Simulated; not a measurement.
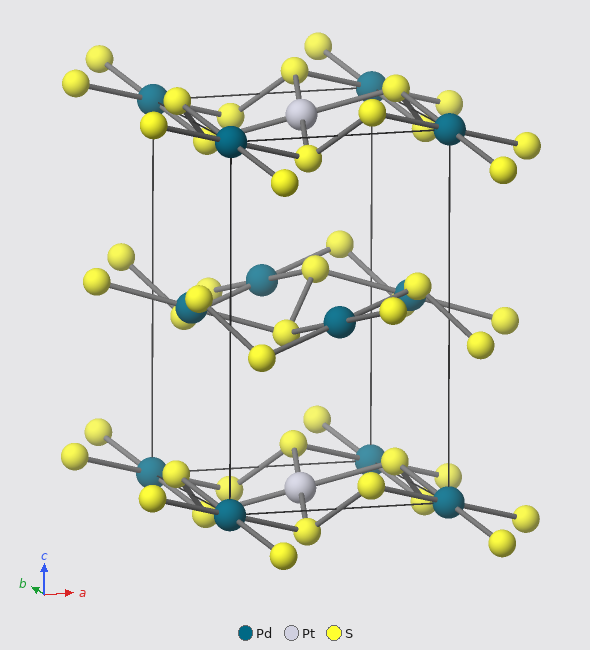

View slightly off an axis, drawn as a ball-and-stick model. The parallelepiped is the conventional unit cell. Bonds that leave the box are completed with the atoms at their other ends.

Pd$_{3}$PtS$_{8}$, space group P-1 (No. 2), a = 5.486 Å, b = 5.577 Å, c = 9.014 Å, α = 90.51°, β = 90.43°, γ = 90.03°. The cell started as a structure type filled with these elements by a generator (whether the compound takes this form wasn't checked). Earlier steps of the study, as a rule a relaxation of our own, may have changed the cell and positions, so they can lie some per cent off the listed ones. The program was used for an electronic-structure calculation on it.

This one geometry was computed with an electronic-structure code (DFT, plane waves, PAW) at three levels of theory: LDA, r2SCAN and PBE.

### Which level gives the highest pressure at this volume, and what does that say about its equilibrium volume?

Highest: PBE (0.0 GPa), which points to the largest equilibrium volume. Lowest, with the smallest volume: LDA (-5.5 GPa). Levels within 0.5 GPa of each other can't be told apart.

### How does the band gap change with the level of theory?

LDA: a gap of 0.77 eV, indirect; PBE: a gap of 0.84 eV, indirect; r2SCAN: a gap of 0.99 eV, indirect.

### Collect the results in a table.

| level | cutoff (eV) | k-mesh of the run's cell | gap (eV) | pressure (GPa) |
| --- | --- | --- | --- | --- |
| LDA | 420 | 6×6×4 | 0.77 | -5.5 |
| r2SCAN | 500 | 6×6×4 | 0.99 | -1.8 |
| PBE | 420 | 6×6×4 | 0.84 | 0.0 |

Gaps are taken on the k-mesh, the band path or extra points of each run.

Wall time of the runs with 12 atoms in the input: PBE single point, 3.5 min; LDA single point, 3.5 min; r2SCAN single point, 6 min. They ran on 4 threads of Intel Xeon at 2.5 GHz (Skylake/Cascade Lake). Launch command: `dft run input.yaml --threads 4 --pin off --max-ram 8192MiB --backend cpu --events-out ev --progress --plain --runs-dir out`. Each time covers all that its run computed. The hosts were shared, so the times are rough. The program was a development build.
